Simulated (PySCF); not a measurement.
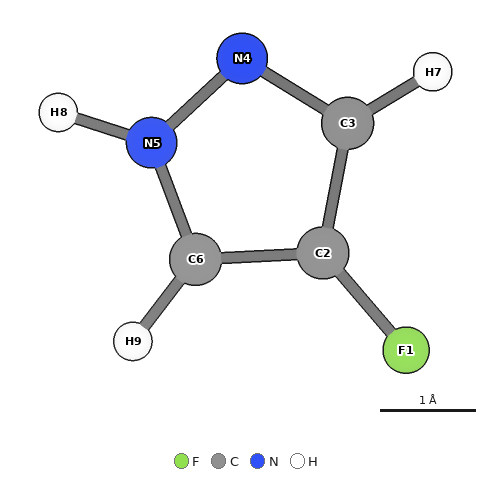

**Figure 1.** The structure as given in the input (ball-and-stick view, seen on its broad side; atoms are numbered from 1 in the order of the input). Bond lengths as drawn: C–C 1.34 to 1.39 Å, C–F 1.35 Å, C–H 1.05 to 1.10 Å, C–N 1.31 to 1.32 Å, H–N 1.03 Å and N–N 1.32 Å.

Run report: C3H3FN2, NMR shielding calculation

System: C3H3FN2, SMILES Fc1cn[nH]c1.
Method: GIAO PBE0/pcSseg-1 NMR shielding, non-relativistic, gas phase (PySCF 2.14.0).

The geometry comes from this level: GFN2-xTB, MD frame at 6900 fs, 300 K. Figures and captions count atoms from 1; the log counts them from 0 in places.

Input:
```
{"job": {"kind": "nmr", "xc": "PBE0", "basis": "pcSseg-1", "pop": false}, "charge": 0, "multiplicity": 1}
F      5.196015    -2.908936    -1.032215
C      4.571572    -3.337817     0.086809
C      3.582168    -2.700044     0.835185
N      3.230641    -3.425835     1.862911
N      3.878855    -4.560768     1.706494
C      4.702805    -4.538079     0.678641
H      3.052789    -1.811379     0.671382
H      3.688465    -5.347945     2.350777
H      5.313137    -5.410093     0.394652
```

The first line tells a small driver script what to run in PySCF; the rest is the geometry in Å.

Launch command:
```bash
OMP_NUM_THREADS=1 python <driver script> task.json out
```

Log:
```
coarse grid: 8328 points
cycle   1  E = -324.9575381074  dE =  1.383e+00  |g| = 4.589e-01  |ddm| = 2.867e+00
cycle   2  E = -324.9357015269  dE =  2.184e-02  |g| = 6.038e-01  |ddm| = 9.443e-01
cycle   3  E = -324.9977585215  dE = -6.206e-02  |g| = 8.942e-02  |ddm| = 5.218e-01
cycle   4  E = -324.9990685131  dE = -1.310e-03  |g| = 3.929e-02  |ddm| = 7.704e-02
cycle   5  E = -324.9993955992  dE = -3.271e-04  |g| = 9.152e-03  |ddm| = 3.396e-02
cycle   6  E = -324.9994108813  dE = -1.528e-05  |g| = 3.811e-03  |ddm| = 9.979e-03
cycle   7  E = -324.9994136981  dE = -2.817e-06  |g| = 9.497e-04  |ddm| = 3.345e-03
final grid: 83328 points
cycle   8  E = -325.0371503827  dE = -2.444e-05  |g| = 7.316e-03  |ddm| = 2.569e-02
cycle   9  E = -325.0371371705  dE =  1.321e-05  |g| = 1.108e-02  |ddm| = 1.436e-02
cycle  10  E = -325.0371617317  dE = -2.456e-05  |g| = 1.395e-03  |ddm| = 8.869e-03
cycle  11  E = -325.0371621685  dE = -4.368e-07  |g| = 4.204e-04  |ddm| = 1.385e-03
cycle  12  E = -325.0371622014  dE = -3.292e-08  |g| = 1.298e-04  |ddm| = 3.428e-04
cycle  13  E = -325.0371622038  dE = -2.381e-09  |g| = 2.688e-05  |ddm| = 1.045e-04
cycle  14  E = -325.0371622039  dE = -1.123e-10  |g| = 1.334e-05  |ddm| = 2.708e-05
```

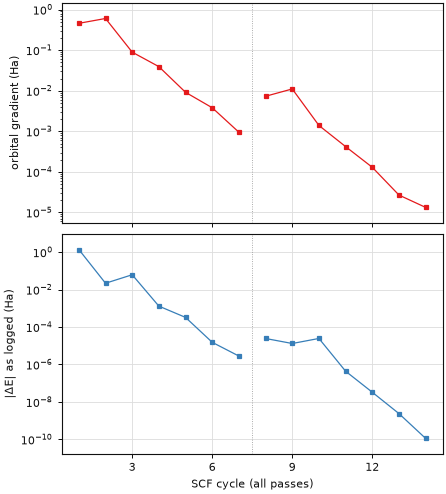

**Figure 2.** Convergence of the self-consistent field: orbital gradient and size of the energy change against the SCF cycle. The dotted line marks the change from a coarse to the final integration grid. The first 7 cycles use a coarse grid, the final grid takes over at cycle 8, and the field converges after 14 cycles in all.

```
converged SCF energy = -325.0371622039

GIAO shielding tensors (ppm)
atom      isotropic    diamagn.    paramagn.     s11        s22        s33       span
  0 F      369.943     470.464    -100.522    307.730    345.750    456.348    148.618
  1 C       30.635     251.364    -220.729    -10.640     29.705     72.840     83.481
  2 C       58.180     252.568    -194.388    -13.517     46.771    141.287    154.803
  3 N      -55.354     325.129    -380.483   -286.350    -79.861    200.150    486.500
  4 N       61.378     331.817    -270.439    -52.559     96.089    140.604    193.163
  5 C       74.288     253.524    -179.236     11.998     58.181    152.683    140.685
  6 H       24.865      37.772     -12.907     22.396     25.514     26.684      4.289
  7 H       22.155      26.473      -4.318     16.268     22.894     27.304     11.036
  8 H       24.233      22.743       1.490     21.772     25.081     25.846      4.075
```

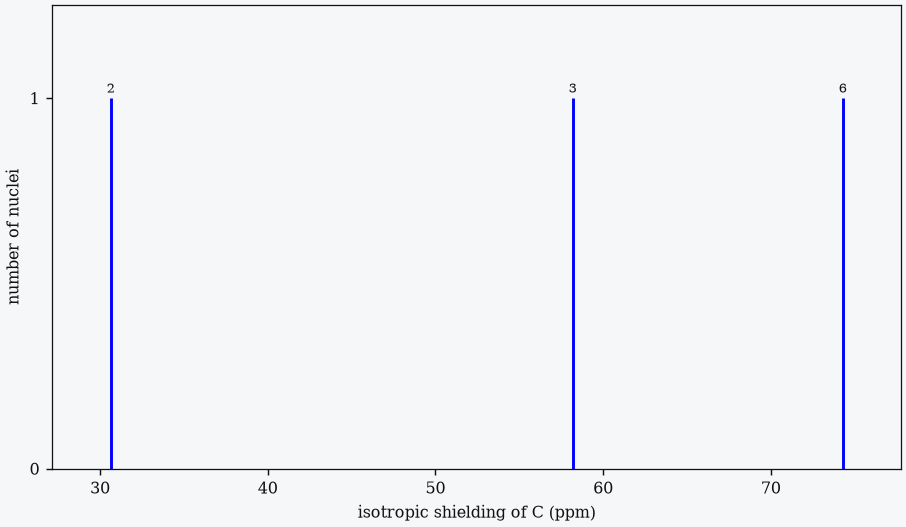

**Figure 3.** Isotropic shieldings of the carbon nuclei in this fixed geometry, labelled by atom number; shielding grows to the right, so chemical shift grows to the left. The least shielded is C2 (30.6 ppm), the most shielded C6 (74.3 ppm).

Results in brief:

- outcome: converged
- total energy: −325.037162 hartree
- HOMO: −7.31 eV
- LUMO: 0.40 eV
- dipole moment: 2.62 D
- isotropic shielding, F: 369.9 ppm
- isotropic shielding, C: 30.6 to 74.3 ppm
- isotropic shielding, N: −55.4 to 61.4 ppm
- isotropic shielding, H: 22.2 to 24.9 ppm
- hardware: 1 CPU thread, shared host
- wall time: 6.1 s
- peak memory: 0.53 GiB

Hardware: one thread of AMD EPYC 7B13. The machine was shared with other jobs.
